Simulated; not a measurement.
**Geometry relaxation of CH2ClFGeO**

System: CH2ClFGeO.
Method: RKS PBE0-D4/def2-SVP.

Figures and captions count atoms from 1; the log counts them from 0 in places.

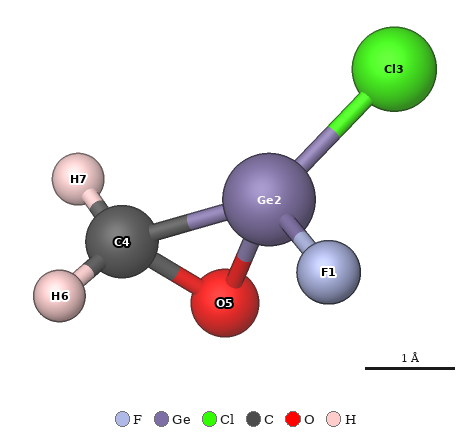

Fig. 1: The input geometry (ball-and-stick view, seen at a tilt; atoms are numbered from 1 in the order of the input). Sticks mark near contacts.

Input
```yaml
crystal:
  periodic: [false, false, false]
  atoms:
    - { symbol: F, position_ang: [-1.152609, -2.003258, 0.224623] }
    - { symbol: Ge, position_ang: [0.122422, -0.832635, 0.004017] }
    - { symbol: Cl, position_ang: [1.850295, -1.899275, -0.676485] }
    - { symbol: C, position_ang: [-0.122118, 1.040118, 0.263546] }
    - { symbol: O, position_ang: [-0.405445, 0.54508, -1.077688] }
    - { symbol: H, position_ang: [-0.99879, 1.385857, 0.850342] }
    - { symbol: H, position_ang: [0.767445, 1.696113, 0.365844] }
basis:
  gaussian: { orbitals: def2-SVP }
hamiltonian:
  xc: pbe0
  dispersion: d4
output:
  forces: true
relax:
  f_tol: 0.003
  max_steps: 120
```

Hardware: 1 thread of Arm Neoverse V2, 24 GiB of memory available, shared host.

Command:
```bash
dft run input.yaml --threads 1 --pin off --max-ram 2560MiB --backend cpu --events-out ev --progress --plain --runs-dir out
```

What the program printed
```
The last accepted step is kept in [file] (removed where the run ends without a failure and the disk answers)
Engine: dft, aarch64-unknown-linux-gnu
Functional definition: PBE0
  parameter a = 0.25
  parameter kappa = 0.804
  parameter beta = 0.06672455060314922
  exchange = (1 - a)*pbe_x(kappa = kappa, mu = beta*pi^2/3) + a*exact_x
  correlation = pbe_c(beta = beta)
1051 factors; integrals over basis functions are off by at most 3.1e-4 eV
mean field evaluation 1: about -74835.4752 eV, gradient 5.7e1 eV
mean field evaluation 2: about -74806.5546 eV, gradient 1.3e2 eV
mean field evaluation 4: about -74841.9144 eV, gradient 9.7e0 eV
mean field evaluation 8: about -74842.0864 eV, gradient 6.3e-1 eV
mean field evaluation 16: about -74842.0874 eV, gradient 3.7e-5 eV
mean field -74842.08737660 eV, -2750.3959813012 hartree, gradient 3.7e-5 eV, S^2 0.000000; 0 other end points of the search recorded, 0 dependent functions left out
the calculation of the forces begins
reference -74842.08739891 eV, -2750.3959821210 hartree; 37, 37 occupied and 65, 65 virtual orbitals, 1051 factors
relax step   1: F+E_penalty+E_count = -74842.22648189 eV  Δ(F+E_penalty+E_count) = +0.000e0 eV  max|allowed force component| = 8.145e-1 eV/Å  Δτ_max = 0.0000 Å  (29 SCF iters, accepted)
these checks for a lower state are left out or cut short: starts, cluster_reference, orbital_swaps, neighbouring_geometries, increment
1051 factors; integrals over basis functions are off by at most 3.2e-4 eV
mean field -74842.11684870 eV, -2750.3970643808 hartree, gradient 1.3e-5 eV, S^2 0.000000; 0 other end points of the search recorded, 0 dependent functions left out
the calculation of the forces begins
reference -74842.11687098 eV, -2750.3970651996 hartree; 37, 37 occupied and 65, 65 virtual orbitals, 1051 factors
relax step   2: F+E_penalty+E_count = -74842.25654913 eV  Δ(F+E_penalty+E_count) = -3.007e-2 eV  max|allowed force component| = 3.392e-1 eV/Å  Δτ_max = 0.0231 Å  (32 SCF iters, accepted)
these checks for a lower state are left out or cut short: starts, cluster_reference, orbital_swaps, neighbouring_geometries, increment
1051 factors; integrals over basis functions are off by at most 3.3e-4 eV
mean field evaluation 32: about -74842.1236 eV, gradient 1.3e-5 eV
mean field -74842.12355122 eV, -2750.3973106939 hartree, gradient 1.3e-5 eV, S^2 0.000000; 0 other end points of the search recorded, 0 dependent functions left out
the calculation of the forces begins
reference -74842.12357352 eV, -2750.3973115134 hartree; 37, 37 occupied and 65, 65 virtual orbitals, 1051 factors
relax step   3: F+E_penalty+E_count = -74842.26360600 eV  Δ(F+E_penalty+E_count) = -7.057e-3 eV  max|allowed force component| = 9.658e-2 eV/Å  Δτ_max = 0.0131 Å  (32 SCF iters, accepted)
these checks for a lower state are left out or cut short: starts, cluster_reference, orbital_swaps, neighbouring_geometries, increment
1051 factors; integrals over basis functions are off by at most 3.2e-4 eV
mean field -74842.12406390 eV, -2750.3973295347 hartree, gradient 2.3e-5 eV, S^2 0.000000; 0 other end points of the search recorded, 0 dependent functions left out
the calculation of the forces begins
reference -74842.12408623 eV, -2750.3973303552 hartree; 37, 37 occupied and 65, 65 virtual orbitals, 1051 factors
relax step   4: F+E_penalty+E_count = -74842.26406035 eV  Δ(F+E_penalty+E_count) = -4.544e-4 eV  max|allowed force component| = 9.102e-2 eV/Å  Δτ_max = 0.0073 Å  (25 SCF iters, accepted)
these checks for a lower state are left out or cut short: starts, cluster_reference, orbital_swaps, neighbouring_geometries, increment
1051 factors; integrals over basis functions are off by at most 3.2e-4 eV
mean field -74842.12444150 eV, -2750.3973434110 hartree, gradient 1.4e-5 eV, S^2 0.000000; 0 other end points of the search recorded, 0 dependent functions left out
the calculation of the forces begins
reference -74842.12446386 eV, -2750.3973442330 hartree; 37, 37 occupied and 65, 65 virtual orbitals, 1051 factors
relax step   5: F+E_penalty+E_count = -74842.26444543 eV  Δ(F+E_penalty+E_count) = -3.851e-4 eV  max|allowed force component| = 2.708e-2 eV/Å  Δτ_max = 0.0064 Å  (32 SCF iters, accepted)
these checks for a lower state are left out or cut short: starts, cluster_reference, orbital_swaps, neighbouring_geometries, increment
1051 factors; integrals over basis functions are off by at most 3.2e-4 eV
mean field -74842.12446565 eV, -2750.3973442985 hartree, gradient 1.7e-5 eV, S^2 0.000000; 0 other end points of the search recorded, 0 dependent functions left out
the calculation of the forces begins
reference -74842.12448802 eV, -2750.3973451208 hartree; 37, 37 occupied and 65, 65 virtual orbitals, 1051 factors
relax step   6: F+E_penalty+E_count = -74842.26447811 eV  Δ(F+E_penalty+E_count) = -3.268e-5 eV  max|allowed force component| = 5.628e-3 eV/Å  Δτ_max = 0.0014 Å  (25 SCF iters, accepted)
these checks for a lower state are left out or cut short: starts, cluster_reference, orbital_swaps, neighbouring_geometries, increment
1051 factors; integrals over basis functions are off by at most 3.2e-4 eV
mean field -74842.12445129 eV, -2750.3973437710 hartree, gradient 5.6e-5 eV, S^2 0.000000; 0 other end points of the search recorded, 0 dependent functions left out
the calculation of the forces begins
reference -74842.12447367 eV, -2750.3973445933 hartree; 37, 37 occupied and 65, 65 virtual orbitals, 1051 factors
relax step   7: F+E_penalty+E_count = -74842.26446777 eV  Δ(F+E_penalty+E_count) = +1.034e-5 eV  max|allowed force component| = 2.385e-2 eV/Å  Δτ_max = 0.0011 Å  (22 SCF iters, rejected (line search))
these checks for a lower state are left out or cut short: starts, cluster_reference, orbital_swaps, neighbouring_geometries, increment
1051 factors; integrals over basis functions are off by at most 3.2e-4 eV
mean field -74842.12446556 eV, -2750.3973442952 hartree, gradient 2.6e-5 eV, S^2 0.000000; 0 other end points of the search recorded, 0 dependent functions left out
the calculation of the forces begins
reference -74842.12448793 eV, -2750.3973451175 hartree; 37, 37 occupied and 65, 65 virtual orbitals, 1051 factors
relax step   8: F+E_penalty+E_count = -74842.26448153 eV  Δ(F+E_penalty+E_count) = -3.417e-6 eV  max|allowed force component| = 6.800e-4 eV/Å  Δτ_max = 0.0005 Å  (21 SCF iters, accepted)
1051 factors; integrals over basis functions are off by at most 3.2e-4 eV
mean field evaluation 64: about -74841.4621 eV, gradient 1.9e1 eV
```

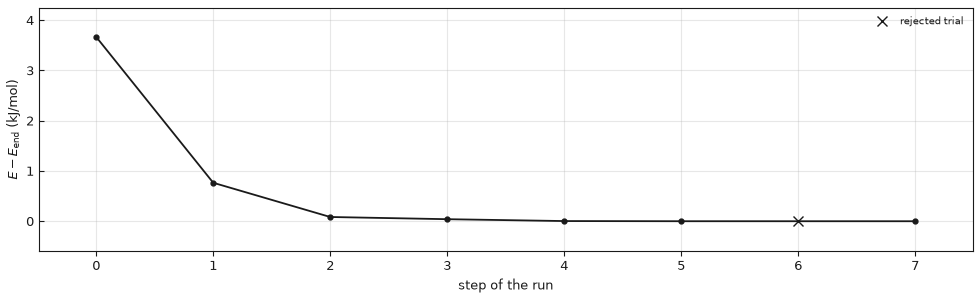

Fig. 2: Progress of the relaxation, step by step (the first geometry is step 0 here and step 1 in the log).

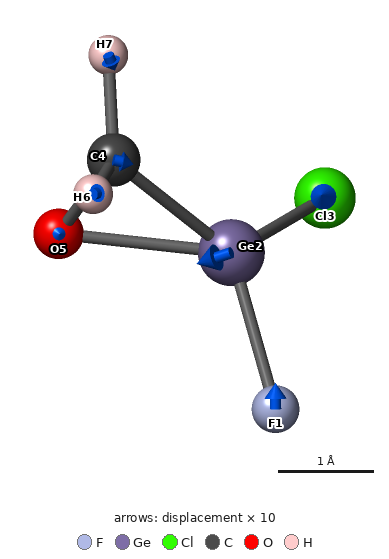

Fig. 3: The starting structure with the displacements as blue arrows, magnified 10 times (ball-and-stick view, seen at a tilt). The two geometries are laid on each other by the best rigid fit. Ge2 moves most after the best rigid fit: 0.042 Å. Largest moves by element: Ge 0.042 Å, Cl 0.037 Å, F 0.028 Å, C 0.022 Å, H 0.020 Å, O 0.009 Å. Among the contacts that change: Ge2–O5 1.829 → 1.793 Å, Ge2–Cl3 2.142 → 2.116 Å, Ge2–C4 1.906 → 1.881 Å, F1–Ge2 1.745 → 1.722 Å. Over 7 geometry steps the energy falls by 3.67 kJ/mol. Largest force component: 0.81 eV/Å at the start, 0.00068 eV/Å at the end. The line search rejected the trial step at point 6 (counted from 0) and went back. (Atoms are counted from 1 in the order of the input.)

```
mean field -74842.12446556 eV, -2750.3973442952 hartree, gradient 2.6e-5 eV, S^2 0.000000; 1 other end points of the search recorded, 0 dependent functions left out
the calculation of the forces begins
reference -74842.12448793 eV, -2750.3973451175 hartree; 37, 37 occupied and 65, 65 virtual orbitals, 1051 factors
Total energy: -74842.26450390 eV, -2750.4024906095 hartree
Atom 0 at    -1.131364    -1.986384     0.230944 Å, force     0.000113    -0.000220     0.000030 eV/Å
Atom 1 at     0.108033    -0.821280    -0.034278 Å, force    -0.000033    -0.000071     0.000292 eV/Å
Atom 2 at     1.833137    -1.880184    -0.650196 Å, force    -0.000353     0.000316    -0.000054 eV/Å
Atom 3 at    -0.115758     1.020828     0.272098 Å, force     0.000680    -0.000473    -0.000130 eV/Å
Atom 4 at    -0.409929     0.547736    -1.069908 Å, force     0.000241     0.000492     0.000289 eV/Å
Atom 5 at    -0.985029     1.373709     0.846414 Å, force    -0.000487     0.000164    -0.000141 eV/Å
Atom 6 at     0.762109     1.677574     0.359125 Å, force    -0.000161    -0.000208    -0.000285 eV/Å
Dipole moment:     0.233803     0.223146     0.412122 e Å
```

Trajectory as extended XYZ (Å, eV, eV/Å), 8 frames, from step=1 to step=8
```
7
Properties=species:S:1:pos:R:3:forces:R:3 step=1 energy=-74842.22648
F    -1.1526   -2.0033    0.2246    0.5155   0.4374  -0.0532
Ge    0.1224   -0.8326    0.0040   -0.3831   0.1242  -0.4495
Cl    1.8503   -1.8993   -0.6765   -0.3595   0.2130   0.1722
C    -0.1221    1.0401    0.2635   -0.0181  -0.2465  -0.2201
O    -0.4054    0.5451   -1.0777    0.2677  -0.2329   0.8145
H    -0.9988    1.3859    0.8503    0.2417  -0.1018  -0.2004
H     0.7674    1.6961    0.3658   -0.2642  -0.1934  -0.0635
7
Properties=species:S:1:pos:R:3:forces:R:3 step=2 energy=-74842.25655
F    -1.1398   -1.9920    0.2280    0.2378   0.2027  -0.0286
Ge    0.1205   -0.8277   -0.0114   -0.3392   0.2089  -0.1907
Cl    1.8346   -1.8878   -0.6640   -0.0375   0.0237   0.0277
C    -0.1196    1.0307    0.2648    0.0103  -0.1726  -0.0616
O    -0.4053    0.5492   -1.0707    0.1341  -0.2110   0.3150
H    -0.9920    1.3751    0.8448    0.0687  -0.0154  -0.0456
H     0.7628    1.6845    0.3627   -0.0742  -0.0362  -0.0161
7
Properties=species:S:1:pos:R:3:forces:R:3 step=3 energy=-74842.26361
F    -1.1341   -1.9802    0.2290   -0.0007  -0.0191   0.0125
Ge    0.1147   -0.8220   -0.0214   -0.0154  -0.0025  -0.0345
Cl    1.8311   -1.8820   -0.6586    0.0087  -0.0050   0.0090
C    -0.1181    1.0230    0.2670    0.0372   0.0144   0.0966
O    -0.4039    0.5441   -1.0657   -0.0209  -0.0160  -0.0811
H    -0.9882    1.3697    0.8439   -0.0080   0.0152  -0.0011
H     0.7596    1.6794    0.3601   -0.0008   0.0130  -0.0014
7
Properties=species:S:1:pos:R:3:forces:R:3 step=4 energy=-74842.26406
F    -1.1332   -1.9826    0.2293   -0.0006  -0.0145   0.0032
Ge    0.1123   -0.8225   -0.0283   -0.0129   0.0333  -0.0069
Cl    1.8332   -1.8827   -0.6537   -0.0006   0.0001  -0.0003
C    -0.1170    1.0220    0.2685    0.0230   0.0101   0.0910
O    -0.4081    0.5470   -1.0663   -0.0097  -0.0371  -0.0848
H    -0.9861    1.3714    0.8457   -0.0020   0.0042   0.0005
H     0.7601    1.6794    0.3590    0.0029   0.0040  -0.0027
7
Properties=species:S:1:pos:R:3:forces:R:3 step=5 energy=-74842.26444
F    -1.1310   -1.9862    0.2296   -0.0074  -0.0079   0.0039
Ge    0.1091   -0.8218   -0.0337   -0.0072   0.0271   0.0016
Cl    1.8328   -1.8817   -0.6500    0.0084  -0.0025  -0.0042
C    -0.1158    1.0210    0.2715   -0.0023  -0.0003   0.0179
O    -0.4106    0.5474   -1.0692    0.0050  -0.0039  -0.0077
H    -0.9844    1.3741    0.8470   -0.0025  -0.0071  -0.0039
H     0.7610    1.6792    0.3591    0.0060  -0.0054  -0.0075
7
Properties=species:S:1:pos:R:3:forces:R:3 step=6 energy=-74842.26448
F    -1.1315   -1.9862    0.2309    0.0001  -0.0017  -0.0001
Ge    0.1082   -0.8215   -0.0345   -0.0005   0.0041   0.0015
Cl    1.8333   -1.8804   -0.6501   -0.0006  -0.0001  -0.0006
C    -0.1157    1.0206    0.2720   -0.0009   0.0044   0.0056
O    -0.4100    0.5476   -1.0699    0.0012   0.0002  -0.0006
H    -0.9848    1.3738    0.8466   -0.0001  -0.0034  -0.0028
H     0.7618    1.6780    0.3593    0.0009  -0.0035  -0.0031
7
Properties=species:S:1:pos:R:3:forces:R:3 step=7 energy=-74842.26447 accepted=F
F    -1.1313   -1.9869    0.2304    0.0002   0.0010   0.0021
Ge    0.1079   -0.8213   -0.0335    0.0001   0.0029  -0.0070
Cl    1.8330   -1.8800   -0.6505   -0.0013   0.0015   0.0022
C    -0.1157    1.0210    0.2728    0.0069  -0.0101  -0.0239
O    -0.4098    0.5476   -1.0695    0.0014  -0.0019   0.0097
H    -0.9852    1.3741    0.8460   -0.0063   0.0053   0.0097
H     0.7624    1.6775    0.3584   -0.0009   0.0013   0.0071
7
Properties=species:S:1:pos:R:3:forces:R:3 step=8 energy=-74842.26448
F    -1.1314   -1.9864    0.2309    0.0001  -0.0002   0.0000
Ge    0.1080   -0.8213   -0.0343    0.0000  -0.0001   0.0003
Cl    1.8331   -1.8802   -0.6502   -0.0004   0.0003  -0.0001
C    -0.1158    1.0208    0.2721    0.0007  -0.0005  -0.0001
O    -0.4099    0.5477   -1.0699    0.0002   0.0005   0.0003
H    -0.9850    1.3737    0.8464   -0.0005   0.0002  -0.0001
H     0.7621    1.6776    0.3591   -0.0002  -0.0002  -0.0003
```

Key numbers

```json
{"quantity": "outcome", "value": "converged"}
{"quantity": "total energy", "value": "−74842.2645 eV"}
{"quantity": "mean-field energy", "value": "−74842.1245 eV"}
{"quantity": "largest force (length of the vector) at the end", "value": "0.001 eV/Å"}
{"quantity": "wall time", "value": "41 s"}
{"quantity": "peak memory", "value": "0.24 GiB"}
```
